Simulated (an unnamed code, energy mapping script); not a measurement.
**VN in the zinc-blende structure: energy mapping under PBE+U (3.84 eV, AMF)**

Aim: the exchange couplings of VN in the zinc-blende structure from the energies of a few collinear orders, and the ordering temperature that they give.

Program: the unnamed code. Level of theory: PBE with U = 3.84 eV on V d, around mean field, ortho-atomic projectors, SCF threshold 1e-05 eV, double counting around the mean field, k-point spacing 0.12 1/Å; plane waves, U on orthogonalised atomic orbitals unless named otherwise, collinear spin, no spin–orbit coupling. Results are calculated unless marked as measured.

**1. The starting structure**

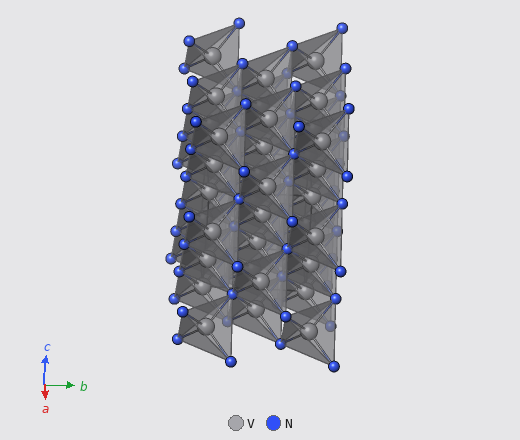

Start, viewed slightly off an axis; vanadium grey, nitrogen blue. 2×1×2 cells are drawn. This picture shows the conventional cell, with its axes. Some periodic images of atoms are drawn too.

As a file:

```
V N
1.0
     0.00000    2.29651    2.29651
     2.29651    0.00000    2.29651
     2.29651    2.29651    0.00000
V N
1 1
Direct
  0.00000 0.00000 0.00000
  0.25000 0.25000 0.25000
```

This cell was built for the study (zincblende prototype, lattice guessed from radii), not taken from an experiment; the compound need not form in this structure.

The cell was relaxed beforehand in the unnamed code under PBE with U = 3.2 eV on V d, ortho-atomic projectors, from parallel moments.

A Hubbard U penalises fractional filling of the shell. It raises the cost of virtual hops to the neighbours, so couplings that rest on such hops usually weaken. Double counting around the mean field suits weakly correlated, itinerant shells better than the localised limit. Settings are also changed on purpose: SCF threshold 1e-05 eV, double counting around the mean field, k-point spacing 0.12 1/Å.

**2. One set of occupation matrices for all orders**

A corrected shell can settle in several orbital fillings. One parallel run, with an occupation width a fifth wider than the orders use, therefore is to supply the occupation matrices. All orders start from them.

Input file input.yaml:

```yaml
crystal:
  lattice:
    - [0.0, 2.296510482, 2.296510482]
    - [2.296510482, 0.0, 2.296510482]
    - [2.296510482, 2.296510482, 0.0]
  atoms:
    - { symbol: V, position: [0.0, 0.0, 0.0], spin: 2.0 }
    - { symbol: "N", position: [0.25, 0.25, 0.25] }
magnetization:
  spin_polarized: true
kpoints:
  mp_grid: { grid: [20, 20, 20] }
hamiltonian:
  xc: pbe
  hubbard:
    sites: [{ species: V, l: d, u_eff: 3.84 }]
    double_counting: amf
    projectors: ortho-atomic
scf:
  occupations: { method: fermi_dirac, width: 0.06 }
  convergence: { dr2_threshold: 1.0e-05 }
output:
  eigenvalues: true
```

Run with:

```bash
> dft run input.yaml --threads 4 --pin off --max-ram 8192MiB --backend cpu --events-out ev --progress --plain --runs-dir out
```

Numbers of over 12 decimals in the logs are rounded to 6 here.

The program printed:

```text
Engine: dft, aarch64-unknown-linux-gnu
Pseudopotentials: kind: paw
Pseudopotential: V, paw, valence charge 13, recommended cutoff 420 eV (normal), V.paw
Pseudopotential: N, paw, valence charge 5, recommended cutoff 420 eV (normal), N.paw
Functional definition: PBE
  parameter kappa = 0.804
  parameter beta = 0.066725
  exchange = pbe_x(kappa = kappa, mu = beta*pi^2/3)
  correlation = pbe_c(beta = beta)
Crystal: 2 atoms, lattice volume = 24.223 Å³
Basis set: ecut = 420 eV, 459 PW (Γ)
Bands: 14, of which v1, the nominal top of the filled ones, is band 9 counted from 1 (8 counted from 0)
Symmetry: 24 space group operations
Space group: F-43m (ITA 216), of the structure as read, at distance tolerance 2.9e-5 Å
Magnetic group: BNS 216.74 (UNI 1576), of the structure as read, at distance tolerance 2.9e-5 Å
k-points: 256 of 8000 (time reversal used)
Non-local potential: V, projectors of the file, l = 0: 3, l = 1: 2, l = 2: 3, l = 3: 1
Non-local potential: N, projectors of the file, l = 0: 2, l = 1: 2, l = 2: 1
PAW form: soft (Blöchl's): semilocal exchange-correlation on the pseudo side does not see the compensation charge
PAW one-centre angular grid: V, 590 points (default); XC on 64 Gauss nodes
PAW one-centre angular grid: N, 110 points (default); XC on 64 Gauss nodes
Initial density: superposition of atomic densities (chi_scale 0.1, normalization cell, long waves kept (reshape's long-wave potential 0.00 eV rms))
Starting moments: Σ|m| = 2 μB on 1 of 2 sites
Initial wavefunctions: pseudopotential atomic-orbital guess
Functional: x = pbe(κ = 0.804, μ = 0.219515), c = pbe(β = 0.066725)
SCF iter   1: F=—  HF=-3298.009480 eV  |F-HF|=—  |Δ(HF+E_count)|=         —  Δρ=5.28e-2 (↑4.50e-2 ↓5.28e-2)  dr2=1.19e0  dr2_m=3.26e-1  M=1.504 μB ∫|m|=1.676 μB  β_m=0.30  ethr=3.10e-3  ⟨swp⟩=3.6  Hψ=32245  notcnv=0
preconditioner: auto → none  [metal: Δε(μ)=0.004 eV  Ē_g=9.257 eV  σ=0.060 eV  W_gap=0.01  n_scr=8 (ndim 8)  ℏωp=23.9 eV  f_vac=0.000  D(μ)=2.31/eV (n_scr^D=26)  sad-step TF]
SCF iter   2: F=—  HF=-3298.002594 eV  |F-HF|=—  |Δ(HF+E_count)|=   6.89e-3  Δρ=3.89e-2 (↑2.73e-2 ↓3.89e-2)  dr2=4.44e-1  dr2_m=1.63e-1  M=1.507 μB ∫|m|=1.697 μB  β_m=0.30  ethr=3.10e-3  ⟨swp⟩=2.0  Hψ=13447  notcnv=0  defer=41
SCF iter   3: F=—  HF=-3298.029606 eV  |F-HF|=—  |Δ(HF+E_count)|=   2.70e-2  Δρ=3.13e-2 (↑3.13e-2 ↓2.48e-2)  dr2=1.16e-1  dr2_m=1.50e-1  M=1.407 μB ∫|m|=1.587 μB  β_m=0.30  ethr=2.47e-3  ⟨swp⟩=2.5  Hψ=11534  notcnv=0  defer=41
SCF iter   4: F=—  HF=-3298.088785 eV  |F-HF|=—  |Δ(HF+E_count)|=   5.92e-2  Δρ=2.13e-2 (↑2.13e-2 ↓1.86e-2)  dr2=1.47e-2  dr2_m=8.14e-2  M=1.401 μB ∫|m|=1.580 μB  β_m=0.30  ethr=6.42e-4  ⟨swp⟩=2.2  Hψ=11023  notcnv=0  defer=41
[...]
SCF iter  24: F=-3298.365494 eV  HF=-3298.365494 eV  |F-HF|=4.88e-7  |Δ(HF+E_count)|=   2.81e-5  Δρ=4.05e-5 (↑4.05e-5 ↓2.14e-5)  dr2=5.44e-7  dr2_m=1.04e-7  M=1.572 μB ∫|m|=1.601 μB  β_m=0.97  ethr=4.19e-8  ⟨swp⟩=4.8  Hψ=29322  notcnv=0
SCF iter  25: F=-3298.365494 eV  HF=-3298.365494 eV  |F-HF|=1.20e-9  |Δ(HF+E_count)|=   6.37e-8  Δρ=3.31e-6 (↑3.31e-6 ↓1.76e-6)  dr2=7.40e-10  dr2_m=1.30e-9  M=1.572 μB ∫|m|=1.601 μB  ethr=3.02e-9  ⟨swp⟩=1.2  Hψ=21521  notcnv=0
SCF 1 converged in 25 iterations: F = -3298.365494 eV  dr2 = 7.40e-10
[...]
Symmetry: 4 space group operations
k-points: 1062 of 8000 (time reversal used)
[...]
Starting moments: Σ|m| = 2 μB on 1 of 2 sites; this step starts from the density that it was given
[...]
SCF 2 converged in 4 iterations: F = -3298.365494 eV  dr2 = 3.43e-7
an SCF along what the orbitals of the run's state read of its open shells (or to have them read: on a GPU, or by another smearing), with 20 of the crystal's symmetry operations given up (1062 k-points in place of 256), reached no lower state that the run goes on to. This is no proof of a minimum
SCF converged after 25 iterations
an eigenvalue changed by more than its tolerance at an iteration that met the thresholds in force, so the SCF went on 1 time: the last check found none over its tolerance
Magnetization: 1.5719 μB (9.7859 up, 8.2141 down)
Absolute magnetization: 1.5976 μB (∫|ρ↑−ρ↓|, with the PAW one-centre terms)
Spin contamination: 0.1558 ħ² per cell (⟨S²⟩ above its minimum at these occupations)
Per-site moments (μB) at R_I (Å): [(1.176829, 0.820395), (0.031456, 0.820395)]
Free energy (F): -3298.365494 eV
Harris-Foulkes:  -3298.365494 eV  (|F-HF|=1.20e-9)
Internal energy: -3298.349307 eV  (E = F + TS)
E sigma→0 (E₀):  -3298.357401 eV
Entropy (-TS):   -0.016187 eV (-8.094 meV/atom)
Fermi energy:    11.513218 eV
--- Per-component energies (eV) ---
  E_band       = -197.798292
  E_kinetic    = 464.343763
  E_local      = -1347.196879  (includes V_loc(G=0)·N_el)
  E_nonlocal   = 1.860974
  E_hartree    = 571.446207
  E_xc         = -189.195409
  E_vxc        = -239.876636  (∫ρ·V_xc dr)
  E_hubbard    = -0.971936  (on-site DFT+U / exact-exchange correction)
  E_vhub       = -1.943824  (the Hubbard potential's part of the band-sum identity)
  E_paw        = -1240.931528  (= ΣΔE_a)
  E_vpaw       = -217.879610  (= ΣTr[D̂ρ^β])
  E_aug_tail   = 0.000402  (compensation charges beyond the density's cutoff)
  E_ewald      = -1557.704901
  E_smearing   = -0.016187  (= −TS)
  E_closure    = 0.000000  (closes the sum)
  Σ components = -3298.365494   (vs F -3298.365494, Δ=0.00e0)
DFT+U double counting: amf (around mean field; hamiltonian.hubbard.double_counting)
--- Band table (eV; the first three rows and the last of 512) ---
  k-point 0 ↑: bands = [... 5 lower, 7.7672, 7.7672, 7.7672, 10.2711, 10.2711, 14.0694, 17.2575, 17.2575, ... 1 higher]
  k-point 1 ↑: bands = [... 5 lower, 7.7071, 7.7729, 7.7729, 10.2724, 10.2724, 14.1856, 17.1924, 17.2370, ... 1 higher]
  k-point 2 ↑: bands = [... 5 lower, 7.5477, 7.7891, 7.7891, 10.2814, 10.2814, 14.5042, 17.0164, 17.1765, ... 1 higher]
  k-point 255 ↓: bands = [... 5 lower, 7.1865, 8.1574, 8.9314, 10.9032, 13.0412, 14.4542, 15.2112, 16.2966, ... 1 higher]
Occupation matrices written to <dir>
```

It took 34 s on 4 threads of Arm Neoverse V2, shared host; peak memory 2.2 GiB.

The run finished with changed settings (dr2 = 1e-05, dc = "amf" and spacing = 0.12); it serves as a test.

**3. Parallel start in cell A (4 atoms)**

Each cell gets its own parallel run on the same mesh, so that most of the mesh error cancels in the differences.

Input file input.yaml:

```yaml
crystal:
  lattice:
    - [0.0, -2.296510482, -2.296510482]
    - [-2.296510482, 0.0, -2.296510482]
    - [2.296510482, 2.296510482, -4.593020964]
  atoms:
    - { symbol: V, position: [0.5, 0.5, 0.5], spin: 2.0 }
    - { symbol: V, position: [0.0, 0.0, 0.0], spin: 2.0 }
    - { symbol: "N", position: [0.125, 0.125, 0.625] }
    - { symbol: "N", position: [0.625, 0.625, 0.125] }
magnetization:
  spin_polarized: true
kpoints:
  mp_grid: { grid: [19, 19, 19] }
hamiltonian:
  xc: pbe
  hubbard:
    sites:
      - { species: V, l: d, u_eff: 3.84 }
      - { site: 0, l: d, u_eff: 3.84, starting_ns: [{ spin: up, occupation_matrix: v1_major }, { spin: down, occupation_matrix: v1_minor }] }
      - { site: 1, l: d, u_eff: 3.84, starting_ns: [{ spin: up, occupation_matrix: v1_major }, { spin: down, occupation_matrix: v1_minor }] }
    double_counting: amf
    projectors: ortho-atomic
    occupation_matrices:
      v1_major:
        matrix:
          - [0.884, 0.0, 0.0, 0.0, 0.0]
          - [0.0, 0.267, 0.0, 0.0, 0.0]
          - [0.0, 0.0, 0.267, 0.0, 0.0]
          - [0.0, 0.0, 0.0, 0.884, 0.0]
          - [0.0, 0.0, 0.0, 0.0, 0.267]
      v1_minor:
        matrix:
          - [0.085, 0.0, 0.0, 0.0, 0.0]
          - [0.0, 0.289, 0.0, 0.0, 0.0]
          - [0.0, 0.0, 0.289, 0.0, 0.0]
          - [0.0, 0.0, 0.0, 0.085, 0.0]
          - [0.0, 0.0, 0.0, 0.0, 0.289]
scf:
  occupations: { method: fermi_dirac, width: 0.05 }
  convergence: { dr2_threshold: 1.0e-05 }
output:
  eigenvalues: true
```

The program printed:

```text
[...]
Crystal: 4 atoms, lattice volume = 48.447 Å³
Basis set: ecut = 420 eV, 935 PW (Γ)
Bands: 24, of which v1, the nominal top of the filled ones, is band 18 counted from 1 (17 counted from 0)
Symmetry: 12 space group operations
[...]
k-points: 670 of 6859 (time reversal used)
[...]
Starting moments: Σ|m| = 4 μB on 2 of 4 sites
[...]
SCF iter   1: F=—  HF=-6596.662188 eV  |F-HF|=—  |Δ(HF+E_count)|=         —  Δρ=5.74e-2 (↑5.74e-2 ↓4.54e-2)  dr2=3.47e0  dr2_m=4.51e-1  M=3.950 μB ∫|m|=3.993 μB  β_m=0.30  ethr=3.10e-3  ⟨swp⟩=3.4  Hψ=111603  notcnv=0
[...]
spin=Collinear: Kerker preconditioning applied to the charge; magnetization (m = ρ↑ − ρ↓) channel mixes plain (no charge-response kernel on spin).
SCF iter   2: F=—  HF=-6596.567125 eV  |F-HF|=—  |Δ(HF+E_count)|=   9.51e-2  Δρ=3.92e-2 (↑3.92e-2 ↓3.29e-2)  dr2=1.45e0  dr2_m=2.59e-1  M=3.856 μB ∫|m|=3.905 μB  β_m=0.30  ethr=3.10e-3  ⟨swp⟩=2.0  Hψ=49987  notcnv=0  defer=1319
[...]
SCF iter   9: F=—  HF=-6596.706203 eV  |F-HF|=—  |Δ(HF+E_count)|=   7.10e-3  Δρ=5.39e-3 (↑5.32e-3 ↓5.39e-3)  dr2=1.03e-5  dr2_m=1.27e-2  M=3.359 μB ∫|m|=3.407 μB  β_m=0.30  ethr=1.06e-7  ⟨swp⟩=2.2  Hψ=56658  notcnv=0  defer=1323
[...]
spin-set hold released at iteration 9 (site moments contracting): the magnetisation degrees of freedom join the quasi-Newton model from the next iteration; the mixer history was flushed
SCF iter  10: F=—  HF=-6596.710818 eV  |F-HF|=—  |Δ(HF+E_count)|=   4.61e-3  Δρ=4.44e-3 (↑4.44e-3 ↓4.42e-3)  dr2=6.90e-6  dr2_m=8.70e-3  M=3.336 μB ∫|m|=3.378 μB  β_m=0.45  ethr=2.78e-8  ⟨swp⟩=6.4  Hψ=127828  notcnv=0
[...]
SCF iter  17: F=-6596.726233 eV  HF=-6596.726233 eV  |F-HF|=9.51e-8  |Δ(HF+E_count)|=   9.34e-8  Δρ=1.09e-5 (↑1.09e-5 ↓6.54e-6)  dr2=1.07e-7  dr2_m=5.41e-9  M=3.143 μB ∫|m|=3.204 μB  ethr=8.58e-10  ⟨swp⟩=1.5  Hψ=97996  notcnv=0
SCF 1 converged in 17 iterations: F = -6596.726233 eV  dr2 = 1.07e-7
[...]
SCF converged after 17 iterations
[...]
Magnetization: 3.1427 μB (19.5714 up, 16.4286 down)
Absolute magnetization: 3.1964 μB (∫|ρ↑−ρ↓|, with the PAW one-centre terms)
[...]
Per-site moments (μB) at R_I (Å): [(1.176569, 0.820395), (1.176569, 0.820395), (0.032279, 0.820395), (0.032279, 0.820395)]
Free energy (F): -6596.726233 eV
[...]
Internal energy: -6596.703679 eV  (E = F + TS)
E sigma→0 (E₀):  -6596.714956 eV
Entropy (-TS):   -0.022555 eV (-5.639 meV/atom)
Fermi energy:    11.511917 eV
[...]
DFT+U double counting: amf (around mean field; hamiltonian.hubbard.double_counting)
--- Specified on-site occupations, and those of the state reported ---
  electrons in the specified blocks: 7.2120 specified, 7.2120 found
  site 1 (l=d) ↑: largest change of an orbital's occupation 0.0010; electrons 2.5690 specified, 2.5688 found; spectral distance 0.0019
[...]
site 0 (l=d) ↓: largest change of an orbital's occupation 0.0002; electrons 1.0370 specified, 1.0372 found; spectral distance 0.0003
[...]
--- Band table (eV; the first three rows and the last of 1340) ---
  k-point 0 ↑: bands = [... 14 lower, 7.7698, 7.7698, 10.2669, 10.2669, 11.1917, 11.1917, 13.7155, 14.0720, ... 2 higher]
  k-point 1 ↑: bands = [... 14 lower, 7.7709, 7.7709, 10.2672, 10.2672, 11.1781, 11.1781, 13.7381, 14.1046, ... 2 higher]
  k-point 2 ↑: bands = [... 14 lower, 7.7762, 7.7762, 10.2685, 10.2685, 11.1384, 11.1384, 13.8054, 14.2004, ... 2 higher]
  k-point 669 ↓: bands = [... 14 lower, 8.6001, 8.6091, 11.5142, 11.5673, 13.6067, 13.6754, 14.2236, 14.2636, ... 2 higher]
Occupation matrices written to <dir>
```

The job ended after 73 s (4 threads; peak memory 1.8 GiB).

The run ends ferromagnetic.

**4. Run 2 (compensated +−; cell A, 4 atoms)**

This order reverses 6 of the 12 neighbours at 3.25 Å and 6 of the 6 neighbours at 4.59 Å, counted for an average magnetic atom.

Changes to input.yaml since step 3:

```diff
@@ -7,3 +7,3 @@
     - { symbol: V, position: [0.5, 0.5, 0.5], spin: 2.0 }
-    - { symbol: V, position: [0.0, 0.0, 0.0], spin: 2.0 }
+    - { symbol: V, position: [0.0, 0.0, 0.0], spin: -2.0 }
     - { symbol: "N", position: [0.125, 0.125, 0.625] }
@@ -20,3 +20,3 @@
       - { site: 0, l: d, u_eff: 3.84, starting_ns: [{ spin: up, occupation_matrix: v1_major }, { spin: down, occupation_matrix: v1_minor }] }
-      - { site: 1, l: d, u_eff: 3.84, starting_ns: [{ spin: up, occupation_matrix: v1_major }, { spin: down, occupation_matrix: v1_minor }] }
+      - { site: 1, l: d, u_eff: 3.84, starting_ns: [{ spin: up, occupation_matrix: v1_minor }, { spin: down, occupation_matrix: v1_major }] }
     double_counting: amf
```

The program printed:

```text
[...]
Crystal: 4 atoms, lattice volume = 48.447 Å³
Basis set: ecut = 420 eV, 935 PW (Γ)
Bands: 24, of which v1, the nominal top of the filled ones, is band 18 counted from 1 (17 counted from 0)
Symmetry: 6 space group operations
[...]
k-points: 670 of 6859 (time reversal used)
[...]
Starting moments: Σ|m| = 4 μB on 2 of 4 sites
Starting magnetic order: antiferromagnet; a translation exchanges its spin sublattices: spin-degenerate at every k-point
[...]
SCF iter   1: F=—  HF=-6596.639649 eV  |F-HF|=—  |Δ(HF+E_count)|=         —  Δρ=5.78e-2 (↑5.78e-2 ↓5.78e-2)  dr2=3.45e0  dr2_m=7.49e-1  M=0.000 μB ∫|m|=3.362 μB  β_m=0.30  ethr=3.10e-3  ⟨swp⟩=3.4  Hψ=57099  notcnv=0
[...]
SCF iter  26: F=-6596.891763 eV  HF=-6596.891763 eV  |F-HF|=5.26e-8  |Δ(HF+E_count)|=   7.33e-6  Δρ=9.81e-6 (↑9.81e-6 ↓9.81e-6)  dr2=2.25e-8  dr2_m=3.50e-8  M=0.000 μB ∫|m|=2.646 μB  ethr=1.41e-9  ⟨swp⟩=2.0  Hψ=55115  notcnv=0
SCF 1 converged in 26 iterations: F = -6596.891763 eV  dr2 = 2.25e-8
[...]
SCF converged after 26 iterations
Magnetization: 0.0000 μB (18.0000 up, 18.0000 down)
Absolute magnetization: 2.6809 μB (∫|ρ↑−ρ↓|, with the PAW one-centre terms)
[...]
Per-site moments (μB) at R_I (Å): [(0.912805, 0.820395), (-0.912805, 0.820395), (0.017385, 0.820395), (-0.017385, 0.820395)]
Free energy (F): -6596.891763 eV
[...]
Internal energy: -6596.885122 eV  (E = F + TS)
E sigma→0 (E₀):  -6596.888442 eV
Entropy (-TS):   -0.006641 eV (-1.660 meV/atom)
Fermi energy:    11.550345 eV
[...]
DFT+U double counting: amf (around mean field; hamiltonian.hubbard.double_counting)
--- Specified on-site occupations, and those of the state reported ---
  electrons in the specified blocks: 7.2120 specified, 7.2445 found
[...]
--- Band table (eV; the first three rows and the last of 1340) ---
  k-point 0 ↑: bands = [... 14 lower, 7.9851, 7.9851, 10.6791, 10.6791, 13.4063, 14.1319, 14.4990, 14.4990, ... 2 higher]
  k-point 1 ↑: bands = [... 14 lower, 7.9851, 7.9851, 10.6718, 10.6718, 13.4297, 14.1650, 14.4859, 14.4859, ... 2 higher]
  k-point 2 ↑: bands = [... 14 lower, 7.9852, 7.9852, 10.6507, 10.6507, 13.4991, 14.2622, 14.4502, 14.4502, ... 2 higher]
  k-point 669 ↓: bands = [... 14 lower, 8.4247, 8.5270, 11.1037, 11.4043, 11.7431, 12.3346, 13.8957, 14.1654, ... 2 higher]
Occupation matrices written to <dir>
```

It took 55 s on 4 threads; peak memory 1.5 GiB.

The run ends antiferromagnetic, 86.74 meV a magnetic atom below the parallel order of its cell (energies taken at zero occupation width, not the printed F).

**5. Run 3 (parallel; cell B, 4 atoms)**

A new cell needs its own zero of energy.

This run holds the same structure in another cell (c 5.625 → 4.593 Å, α 73.2 → 90.0°, β 73.2 → 90.0°, γ 60.0 → 90.0°).

Input file input.yaml:

```yaml
crystal:
  lattice:
    - [0.0, -2.296510482, -2.296510482]
    - [0.0, 2.296510482, -2.296510482]
    - [4.593020964, 0.0, 0.0]
  atoms:
    - { symbol: V, position: [0.5, 0.5, 0.5], spin: 2.0 }
    - { symbol: V, position: [0.0, 0.0, 0.0], spin: 2.0 }
    - { symbol: "N", position: [0.0, 0.5, 0.75] }
    - { symbol: "N", position: [0.5, 0.0, 0.25] }
magnetization:
  spin_polarized: true
kpoints:
  mp_grid: { grid: [17, 17, 12] }
hamiltonian:
  xc: pbe
  hubbard:
    sites:
      - { species: V, l: d, u_eff: 3.84 }
      - { site: 0, l: d, u_eff: 3.84, starting_ns: [{ spin: up, occupation_matrix: v1_major }, { spin: down, occupation_matrix: v1_minor }] }
      - { site: 1, l: d, u_eff: 3.84, starting_ns: [{ spin: up, occupation_matrix: v1_major }, { spin: down, occupation_matrix: v1_minor }] }
    double_counting: amf
    projectors: ortho-atomic
    occupation_matrices:
      v1_major:
        matrix:
          - [0.884, 0.0, 0.0, 0.0, 0.0]
          - [0.0, 0.267, 0.0, 0.0, 0.0]
          - [0.0, 0.0, 0.267, 0.0, 0.0]
          - [0.0, 0.0, 0.0, 0.884, 0.0]
          - [0.0, 0.0, 0.0, 0.0, 0.267]
      v1_minor:
        matrix:
          - [0.085, 0.0, 0.0, 0.0, 0.0]
          - [0.0, 0.289, 0.0, 0.0, 0.0]
          - [0.0, 0.0, 0.289, 0.0, 0.0]
          - [0.0, 0.0, 0.0, 0.085, 0.0]
          - [0.0, 0.0, 0.0, 0.0, 0.289]
scf:
  occupations: { method: fermi_dirac, width: 0.05 }
  convergence: { dr2_threshold: 1.0e-05 }
output:
  eigenvalues: true
```

The program printed:

```text
[...]
Crystal: 4 atoms, lattice volume = 48.447 Å³
Basis set: ecut = 420 eV, 927 PW (Γ)
Bands: 24, of which v1, the nominal top of the filled ones, is band 18 counted from 1 (17 counted from 0)
Symmetry: 16 space group operations
[...]
k-points: 315 of 3468 (time reversal used)
[...]
Starting moments: Σ|m| = 4 μB on 2 of 4 sites
[...]
k-point 1 ↑: bands = [... 14 lower, 8.8476, 8.8476, 10.2578, 10.2794, 10.9095, 11.3495, 12.6049, 14.1813, ... 2 higher]
  k-point 2 ↑: bands = [... 14 lower, 8.7699, 8.7699, 10.2311, 10.3103, 10.8751, 10.9304, 13.2350, 14.4911, ... 2 higher]
  k-point 314 ↓: bands = [... 14 lower, 8.9107, 8.9107, 10.9465, 10.9465, 13.0644, 13.0644, 14.4449, 14.4449, ... 2 higher]
Occupation matrices written to <dir>
[key lines of the parts left out:]
SCF converged after 17 iterations
Magnetization: 3.1352 μB (19.5676 up, 16.4324 down)
Free energy (F): -6596.726187 eV
Fermi energy:    11.509580 eV
```

It took 38 s on 4 threads; peak memory 0.99 GiB; 2.4 min of CPU time.

The run ends ferromagnetic. For each magnetic atom its energy differs from the parallel run of the first cell by 0.04 meV, an error that one common reference would have brought in.

[end of part 1 of 3]

[Logs and program files are shortened in this print: banners, set-up blocks, solver, clock and traceback lines can be left out without a mark of their own.]

[Logs are printed without paths, hosts, clocks, repeated set-up lines and the standing remarks that a program may print on its own settings, such as how far it seeks lower states.]

[Hosts, paths, dates, database ids (printed as entryN), source tags and the programs' standing remarks are cut or masked in the printed files.]

[Where a cell is said to come from a database of computed structures, the database is the Materials Project.]
